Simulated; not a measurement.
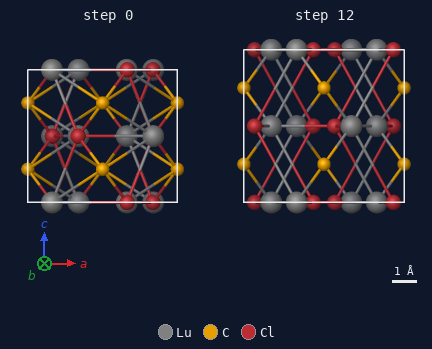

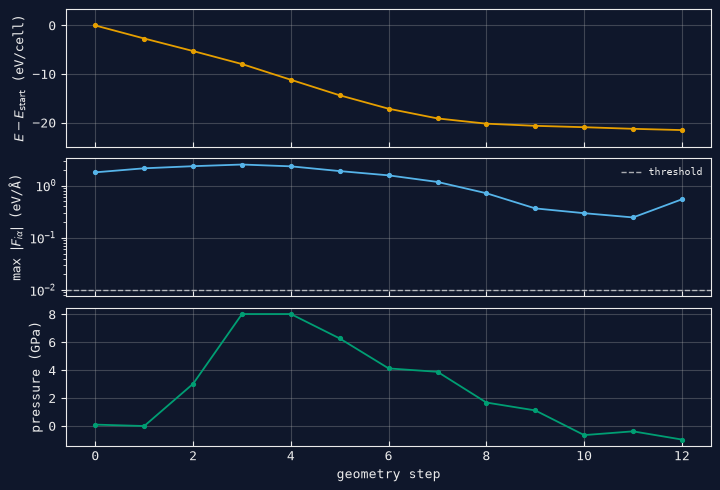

First and last geometry of a relaxation of solid Lu₂CCl₂ (built on the K2SiP2-72 type type), with the history of the run. The picture is a ball-and-stick view of the conventional cell (2 times the calculation's cell), seen along the b axis. Lengths and directions refer to the drawn axes.

Level of theory: DFT, PBEsol, plane waves, PAW.

Input file:
```yaml
crystal:
  lattice:
    - [-3.12120506, 5.89981892, 2.76887769]
    - [3.12120506, -5.89981892, 2.76887769]
    - [3.12120506, 5.89981892, -2.76887769]
  atoms:
    - { symbol: Lu, position: [0.14597974, 0.1615162, 0.30749594] }
    - { symbol: Lu, position: [0.85402026, 0.8384838, 0.69250406] }
    - { symbol: Lu, position: [0.35402026, 0.6615162, 0.01553645] }
    - { symbol: Lu, position: [0.64597974, 0.3384838, 0.98446355] }
    - { symbol: C, position: [0.25, 0.75, 0.5] }
    - { symbol: C, position: [0.75, 0.25, 0.5] }
    - { symbol: Cl, position: [0.59608941, 0.83595508, 0.43204449] }
    - { symbol: Cl, position: [0.9039106, 0.33595509, 0.23986568] }
    - { symbol: Cl, position: [0.09608941, 0.66404491, 0.76013432] }
    - { symbol: Cl, position: [0.40391059, 0.16404491, 0.56795551] }
kpoints:
  mp_grid: { grid: [6, 6, 6] }
hamiltonian:
  xc: pbesol
scf:
  occupations: { method: fermi_dirac, width: 0.03 }
relax:
  f_tol: 0.01
  cell: {}
  max_steps: 120
output:
  write_density: true
  write_potential: true
  elf: true
  volumetric_format: npy
```

Launched with:
```bash
dft run input.yaml --threads 4 --pin off --max-ram 4608MiB --backend cpu --events-out ev --progress --plain --runs-dir out
```

Read the history and describe the run.

Answer. The run was cut off at its time limit before the relaxation converged, so the last structure is only a point on the way. The largest moves relative to the cell, 1.90 Å, are those of Cl7, Cl8, Cl9 and Cl10. Cl8 goes roughly along [−3 −1 0]. Largest moves by element: Cl 1.90 Å, Lu 1.21 Å. C stays in place. The volume changes by +7.9 %, with a 6.242 → 6.691 Å (+7.2 %), b 11.800 → 10.315 Å (−12.6 %), c 5.538 → 6.377 Å (+15.1 %). Among the contacts that change: Lu1–Lu2 5.452 → 3.108 Å, Lu1–Lu4 3.425 → 5.439 Å, C5–Cl10 2.062 → 3.672 Å, Lu1–Cl9 3.192 → 4.077 Å. Bond angles that change, for instance: Lu1–C6–Lu2 126.2° → 88.5°, Lu2–Cl7–Lu4 79.6° → 117.0°, Lu3–Cl7–Lu4 79.9° → 112.0°. The space group stays Ibam (No. 72). Over 12 geometry steps the energy falls by 21.507 eV per cell of the calculation. The largest force component goes from 1.8 to 0.54 eV/Å. The pressure goes from 0.10 to −0.97 GPa.

Cost: the PBEsol relaxation behind this (10 atoms in its input) was stopped at its time limit after 5.8 min of wall time on 4 threads of Arm Neoverse V1, with a peak memory of 1.1 GiB. The host was shared with other jobs. The program was a development build.
